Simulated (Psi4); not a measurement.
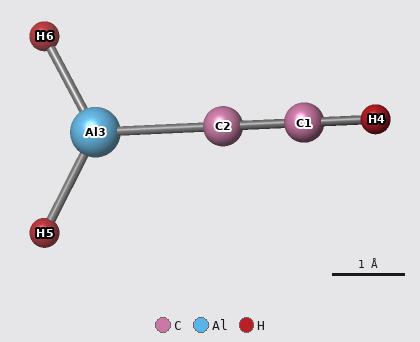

Figure 1. The input geometry (ball-and-stick view, seen at a tilt; atoms are numbered from 1 in the order of the input). Sticks mark near contacts. Bond lengths as drawn: Al–C 1.91 Å, Al–H 1.58 Å, C–C 1.21 Å and C–H 1.07 Å.

# Energy and gradient calculation, with input and output: C2H3Al

The run: energy and gradient calculation of C2H3Al, multiplicity 3, SMILES C#[C][AlH2]. Method and program: M06-2X/def2-TZVP, UKS (Psi4 1.11).

The geometry is that of the parent species in another charge or spin state. The geometry comes from this level: PBE0-D4/def2-TZVP.

Input file (job.py):
```python
import psi4

psi4.set_memory('2200 MB')
psi4.set_num_threads(1)
psi4.set_output_file('output.dat', False)

m = psi4.geometry("""
0 3
C     -0.792800    -1.637600    -0.298100
C     -0.266100    -0.564200    -0.106200
Al     0.564800     1.124200     0.195000
H     -1.257000    -2.583100    -0.467400
H      1.356700     1.804700    -0.990500
H      0.436600     1.792000     1.621000
units angstrom
symmetry c1
no_reorient
no_com
""")

psi4.set_options({
    'reference': 'uks',
    'puream': True,
    'e_convergence': 1e-09,
    'd_convergence': 1e-06,
    'scf_type': 'pk',
    'dft_radial_points': 99,
    'dft_spherical_points': 590,
    'maxiter': 150,
    'orbital_optimizer_package': 'ooo',
})

E = psi4.gradient('m06-2x/def2-TZVP')
print('gradient / Eh bohr^-1')
print(E.np.round(6))
```

Run on 1 thread of Intel Xeon @ 2.50GHz (Skylake/Cascade Lake), 192 GiB of memory available, shared host.

Run as:
```bash
python job.py
```

Output:
```
Psi4 1.11 release

gradient() will perform analytic gradient computation.

   => Loading Basis Set <=

    Name: DEF2-TZVP
    Role: ORBITAL
    Keyword: BASIS

         ---------------------------------------------------------
                                   SCF
                              UKS Reference
                        1 Threads,   2098 MiB Core
         ---------------------------------------------------------

  ==> Geometry <==

    Molecular point group: c1
    Full point group: C1

    Geometry (in Angstrom), charge = 0, multiplicity = 3:

       Center              X                  Y                   Z               Mass
    ------------   -----------------  -----------------  -----------------  -----------------
         C           -0.792800000000    -1.637600000000    -0.298100000000    12.000000000000
         C           -0.266100000000    -0.564200000000    -0.106200000000    12.000000000000
         AL           0.564800000000     1.124200000000     0.195000000000    26.981538530000
         H           -1.257000000000    -2.583100000000    -0.467400000000     1.007825032230
         H            1.356700000000     1.804700000000    -0.990500000000     1.007825032230
         H            0.436600000000     1.792000000000     1.621000000000     1.007825032230

  Running in c1 symmetry.

  Rotational constants: A =      4.35396  B =      0.15874  C =      0.15316 [cm^-1]
  Rotational constants: A = 130528.51685  B =   4758.76583  C =   4591.68908 [MHz]
  Nuclear repulsion =   69.410462182866823

  Charge       = 0
  Multiplicity = 3
  Electrons    = 28
  Nalpha       = 15
  Nbeta        = 13

  ==> Algorithm <==

  SCF Algorithm Type is PK.
  DIIS enabled.
  MOM disabled.
  Fractional occupation disabled.
  Guess Type is SAD.
  Energy threshold   = 1.00e-09
  Density threshold  = 1.00e-06
  Integral threshold = 1.00e-12

  ==> Primary Basis <==

  Basis Set: DEF2-TZVP
    Blend: DEF2-TZVP
    Number of shells: 47
    Number of basis functions: 117
    Number of Cartesian functions: 132
    Spherical Harmonics?: true
    Max angular momentum: 3

  ==> DFT Potential <==

   => LibXC <=

    Version 7.1.2

   => Composite Functional: M06-2X <=

    Deriv               =              1
    GGA                 =           TRUE
    Meta                =           TRUE

    Exchange Hybrid     =           TRUE
    MP2 Hybrid          =          FALSE

   => Exchange Functionals <=

    1.0000   XC_HYB_MGGA_X_M06_2X

   => Exact (HF) Exchange <=

    0.5400               HF

   => Correlation Functionals <=

    1.0000   XC_MGGA_C_M06_2X

   => LibXC Density Thresholds  <==

    XC_MGGA_C_M06_2X:  1.00E-12
    XC_HYB_MGGA_X_M06_2X:  1.00E-15

   => Molecular Quadrature <=

    Radial Scheme          =       TREUTLER
    Pruning Scheme         =           NONE
    Nuclear Scheme         =       TREUTLER

    Blocking Scheme        =         OCTREE
    BS radius alpha        =              1
    Pruning alpha          =              1
    Radial Points          =             99
    Spherical Points       =            590
    Total Points           =         336031
    Total Blocks           =           2454
    Max Points             =            256
    Max Functions          =            115
    Weights Tolerance      =       1.00E-15

  ==> Integral Setup <==

  Using in-core PK algorithm.
   Calculation information:
      Number of atoms:                   6
      Number of AO shells:              47
      Number of primitives:             85
      Number of atomic orbitals:       132
      Number of basis functions:       117

      Integral cutoff                 1.00e-12
      Number of threads:                 1

  Performing in-core PK
  Using 47658312 doubles for integral storage.
  We computed 565212 shell quartets total.
  Whereas there are 636756 unique shell quartets.

  ==> DiskJK: Disk-Based J/K Matrices <==

    J tasked:                  Yes
    K tasked:                  Yes
    wK tasked:                  No
    Memory [MiB]:             1429
    Schwarz Cutoff:          1E-12

  Cached 6.3% of DFT collocation blocks in 0.149 [GiB].

  Minimum eigenvalue in the overlap matrix is 2.4642263459E-05.
  Reciprocal condition number of the overlap matrix is 4.0737343787E-06.
    Using symmetric orthogonalization.

  ==> Pre-Iterations <==

  SCF Guess: Superposition of Atomic Densities via on-the-fly atomic UHF (no occupation information).

   -------------------------
    Irrep   Nso     Nmo
   -------------------------
     A        117     117
   -------------------------
    Total     117     117
   -------------------------

  ==> Iterations <==

                        Total Energy        Delta E     RMS |[F,P]|

   @UKS iter SAD:  -319.40179543856169   -3.19402e+02   0.00000e+00
   @UKS iter   1:  -319.76028721645088   -3.19760e+02   6.67293e-03 ADIIS+DIIS
   @UKS iter   2:  -319.76028721645088    0.00000e+00   1.14816e-02 EDIIS+DIIS
   @UKS iter   3:  -320.10153343546568   -3.41246e-01   1.95548e-03 EDIIS+DIIS
   @UKS iter   4:  -320.14010569882487   -3.85723e-02   1.69235e-03 ADIIS+DIIS
   @UKS iter   5:  -320.16165778984873   -2.15521e-02   7.16829e-04 ADIIS+DIIS
   @UKS iter   6:  -320.16564037061579   -3.98258e-03   3.79906e-04 ADIIS+DIIS
   @UKS iter   7:  -320.16732596892007   -1.68560e-03   1.27249e-04 ADIIS+DIIS
   @UKS iter   8:  -320.16755490070722   -2.28932e-04   4.79760e-05 DIIS
   @UKS iter   9:  -320.16760877398451   -5.38733e-05   2.78235e-05 DIIS
[... 103 lines of further cycles ...]
   @UKS iter 113:  -320.16959077392369    0.00000e+00   9.45836e-05 DIIS
   @UKS iter 114:  -320.16959077392369    0.00000e+00   1.29984e-04 DIIS
   @UKS iter 115:  -320.16970315255026   -1.12379e-04   3.00351e-05 DIIS
   @UKS iter 116:  -320.16977849836860   -7.53458e-05   1.31171e-05 DIIS
   @UKS iter 117:  -320.16980269017466   -2.41918e-05   4.38409e-06 DIIS
   @UKS iter 118:  -320.16980564877417   -2.95860e-06   2.07935e-06 DIIS
   @UKS iter 119:  -320.16980576293935   -1.14165e-07   1.42094e-06 DIIS
   @UKS iter 120:  -320.16980588933779   -1.26398e-07   4.21492e-07 DIIS
   @UKS iter 121:  -320.16980589566901   -6.33122e-09   9.15996e-08 DIIS
   @UKS iter 122:  -320.16980589606743   -3.98416e-10   1.40771e-08 Converged
  Energy and wave function converged.

  ==> Post-Iterations <==

   Electrons on quadrature grid:
      Nalpha   =   14.9999999920 ; deviation = -8.013e-09
      Nbeta    =   13.0000001209 ; deviation = 1.209e-07
      Ntotal   =   28.0000001129 ; deviation = 1.129e-07

   @Spin Contamination Metric:   9.110571739E-03
   @S^2 Expected:                2.000000000E+00
   @S^2 Observed:                2.009110572E+00
   @S   Expected:                1.000000000E+00
   @S   Observed:                1.000000000E+00

    Orbital Energies [Eh]
    ---------------------

    Alpha Occupied:

       1A    -56.813585     2A    -10.617506     3A    -10.609644
       4A     -4.348036     5A     -2.856128     6A     -2.850900
       7A     -2.849911     8A     -0.941740     9A     -0.681967
      10A     -0.546089    11A     -0.456769    12A     -0.440518
      13A     -0.409939    14A     -0.348051    15A     -0.166815

    Alpha Virtual:

      16A     -0.012955    17A      0.026887    18A      0.055357
      19A      0.073279    20A      0.082400    21A      0.128676
      22A      0.138231    23A      0.174528    24A      0.178446
      25A      0.208465    26A      0.233508    27A      0.244093
      28A      0.260719    29A      0.286233    30A      0.301803
      31A      0.320205    32A      0.340354    33A      0.344891
      34A      0.380296    35A      0.394091    36A      0.407293
      37A      0.416908    38A      0.486693    39A      0.529783
      40A      0.558346    41A      0.601069    42A      0.612625
      43A      0.650594    44A      0.719844    45A      0.721450
      46A      0.731388    47A      0.747348    48A      0.762910
      49A      0.790436    50A      0.812184    51A      0.821535
      52A      0.835474    53A      0.879272    54A      0.912820
      55A      0.957170    56A      0.990166    57A      1.008725
      58A      1.031434    59A      1.037839    60A      1.096928
      61A      1.261761    62A      1.323044    63A      1.390626
      64A      1.394259    65A      1.468123    66A      1.481058
      67A      1.581369    68A      1.601691    69A      1.612685
      70A      1.743829    71A      1.796760    72A      1.842717
      73A      1.892836    74A      1.933795    75A      1.971154
      76A      2.033241    77A      2.079915    78A      2.146198
      79A      2.179887    80A      2.248062    81A      2.282686
      82A      2.328112    83A      2.452998    84A      2.455049
      85A      2.460189    86A      2.496617    87A      2.552861
      88A      2.653618    89A      2.687876    90A      2.732108
      91A      2.742916    92A      2.762574    93A      2.846037
      94A      2.852444    95A      2.866034    96A      2.909425
      97A      2.911268    98A      3.028963    99A      3.036951
     100A      3.073903   101A      3.102387   102A      3.364460
     103A      3.495673   104A      3.508128   105A      3.617730
     106A      3.623985   107A      4.089977   108A      4.456644
     109A      4.467314   110A      4.586245   111A      5.162655
     112A      7.867208   113A      9.286978   114A      9.375547
     115A      9.661221   116A     22.172911   117A     22.744077

    Beta Occupied:

       1A    -56.811116     2A    -10.612348     3A    -10.608154
       4A     -4.347240     5A     -2.850496     6A     -2.849256
       7A     -2.849071     8A     -0.892381     9A     -0.661184
      10A     -0.522060    11A     -0.395344    12A     -0.392769
      13A     -0.340523

    Beta Virtual:

      14A     -0.201018    15A     -0.041312    16A      0.025274
      17A      0.033363    18A      0.045541    19A      0.063870
      20A      0.073874    21A      0.098034    22A      0.128150
      23A      0.151732    24A      0.177547    25A      0.190793
      26A      0.222080    27A      0.226638    28A      0.246023
      29A      0.277454    30A      0.289826    31A      0.317611
      32A      0.322823    33A      0.352740    34A      0.356096
      35A      0.377121    36A      0.377946    37A      0.397425
      38A      0.495255    39A      0.530892    40A      0.580933
      41A      0.585104    42A      0.621523    43A      0.630520
      44A      0.723645    45A      0.737820    46A      0.744800
      47A      0.757771    48A      0.763657    49A      0.788500
      50A      0.809632    51A      0.826820    52A      0.834879
      53A      0.891768    54A      0.923055    55A      0.956855
      56A      1.005769    57A      1.021135    58A      1.035565
      59A      1.046988    60A      1.100395    61A      1.267510
      62A      1.343468    63A      1.413837    64A      1.420268
      65A      1.493071    66A      1.499166    67A      1.600074
      68A      1.621177    69A      1.623611    70A      1.745486
      71A      1.802679    72A      1.848958    73A      1.887064
      74A      1.932004    75A      1.999799    76A      2.045694
      77A      2.085827    78A      2.155555    79A      2.187768
      80A      2.261633    81A      2.284526    82A      2.349029
      83A      2.488789    84A      2.492790    85A      2.493869
      86A      2.531096    87A      2.577079    88A      2.660991
      89A      2.695756    90A      2.763981    91A      2.790815
      92A      2.822014    93A      2.854460    94A      2.888820
      95A      2.893014    96A      2.961647    97A      2.986182
      98A      3.069663    99A      3.091917   100A      3.117075
     101A      3.139861   102A      3.390196   103A      3.535845
     104A      3.556252   105A      3.669340   106A      3.684821
     107A      4.136132   108A      4.522890   109A      4.537226
     110A      4.673290   111A      5.218362   112A      7.875657
     113A      9.314909   114A      9.387516   115A      9.673007
     116A     22.182245   117A     22.757014

    Final Occupation by Irrep:
              A
    DOCC [    13 ]
    SOCC [     2 ]
    NA   [    15 ]
    NB   [    13 ]

  @UKS Final Energy:  -320.16980589606999

   => Energetics <=

    Nuclear Repulsion Energy =             69.4104621828668229
    One-Electron Energy =                -578.1937763158267671
    Two-Electron Energy =                 203.1494500240908394
    DFT Exchange-Correlation Energy =     -14.5359417872009171
    Empirical Dispersion Energy =           0.0000000000000000
    VV10 Nonlocal Energy =                  0.0000000000000000
    Total Energy =                       -320.1698058960700450

  UHF NO Occupations:
  HONO-2 :   13  A 1.9980099
  HONO-1 :   14  A 1.0000000
  HONO-0 :   15  A 1.0000000
  LUNO+0 :   16  A 0.0019901
  LUNO+1 :   17  A 0.0009108
  LUNO+2 :   18  A 0.0007785
  LUNO+3 :   19  A 0.0006625

Computation Completed

Properties will be evaluated at   0.000000,   0.000000,   0.000000 [a0]

Properties computed using the SCF density matrix

 Multipole Moments:

 ------------------------------------------------------------------------------------
     Multipole            Electronic (a.u.)      Nuclear  (a.u.)        Total (a.u.)
 ------------------------------------------------------------------------------------

 L = 1.  Multiply by 2.5417464519 to convert [e a0] to [Debye]
 Dipole X            :         -3.5445864            2.8823993           -0.6621872
 Dipole Y            :         -5.9158661            4.5682239           -1.3476422
 Dipole Z            :         -0.7552550            0.5145724           -0.2406825
 Magnitude           :                                                    1.5207101

 ------------------------------------------------------------------------------------

	total time  =        845 seconds =      14.08 minutes

         ------------------------------------------------------------
                                   SCF GRAD
         ------------------------------------------------------------

  ==> Geometry <==

    Molecular point group: c1
    Full point group: C1

    Geometry (in Angstrom), charge = 0, multiplicity = 3:

       Center              X                  Y                   Z               Mass
    ------------   -----------------  -----------------  -----------------  -----------------
         C           -0.792800000000    -1.637600000000    -0.298100000000    12.000000000000
         C           -0.266100000000    -0.564200000000    -0.106200000000    12.000000000000
         AL           0.564800000000     1.124200000000     0.195000000000    26.981538530000
         H           -1.257000000000    -2.583100000000    -0.467400000000     1.007825032230
         H            1.356700000000     1.804700000000    -0.990500000000     1.007825032230
         H            0.436600000000     1.792000000000     1.621000000000     1.007825032230

  Nuclear repulsion =   69.410462182866823

  ==> Basis Set <==

  Basis Set: DEF2-TZVP
    Blend: DEF2-TZVP
    Number of shells: 47
    Number of basis functions: 117
    Number of Cartesian functions: 132
    Spherical Harmonics?: true
    Max angular momentum: 3

  ==> DirectJKGrad: Integral-Direct SCF Gradients <==

    Gradient:                    1
    J tasked:                  Yes
    K tasked:                  Yes
    wK tasked:                  No
    Integrals threads:           1
    Schwarz Cutoff:          1E-12

  ==> DFT Potential <==

   => LibXC <=

    Version 7.1.2

   => Composite Functional: M06-2X <=

    Deriv               =              1
    GGA                 =           TRUE
    Meta                =           TRUE

    Exchange Hybrid     =           TRUE
    MP2 Hybrid          =          FALSE

   => Exchange Functionals <=

    1.0000   XC_HYB_MGGA_X_M06_2X

   => Exact (HF) Exchange <=

    0.5400               HF

   => Correlation Functionals <=

    1.0000   XC_MGGA_C_M06_2X

   => LibXC Density Thresholds  <==

    XC_MGGA_C_M06_2X:  1.00E-12
    XC_HYB_MGGA_X_M06_2X:  1.00E-15

   => Molecular Quadrature <=

    Radial Scheme          =       TREUTLER
    Pruning Scheme         =           NONE
    Nuclear Scheme         =       TREUTLER

    Blocking Scheme        =         OCTREE
    BS radius alpha        =              1
    Pruning alpha          =              1
    Radial Points          =             99
    Spherical Points       =            590
    Total Points           =         336031
    Total Blocks           =           2454
    Max Points             =            256
    Max Functions          =            115
    Weights Tolerance      =       1.00E-15

  -Total Gradient:
     Atom            X                  Y                   Z
    ------   -----------------  -----------------  -----------------
       1        0.058913125319     0.120015001782     0.021454240322
       2       -0.059109797045    -0.120352150745    -0.021504178342
       3       -0.003191349244    -0.006515259195    -0.001195250396
       4       -0.000554655923    -0.001147099948    -0.000207039946
       5        0.001613426537     0.003941484982     0.001657831015
       6        0.002280373827     0.003958071419    -0.000223399263

	total time  =         20 seconds =       0.33 minutes
```

Standard output:
```
gradient / Eh bohr^-1
[[ 0.058913  0.120015  0.021454]
 [-0.05911  -0.120352 -0.021504]
 [-0.003191 -0.006515 -0.001195]
 [-0.000555 -0.001147 -0.000207]
 [ 0.001613  0.003941  0.001658]
 [ 0.00228   0.003958 -0.000223]]
```

Results in brief:

| quantity | value |
| --- | --- |
| outcome | converged |
| total energy | −320.169806 hartree |
| basis functions | 117 |
| largest force | 6.983 eV/Å |
| ⟨S²⟩ | 2.009 |
| dipole moment | 3.87 D |
| wall time | 14 min |
| peak memory | 0.73 GiB |
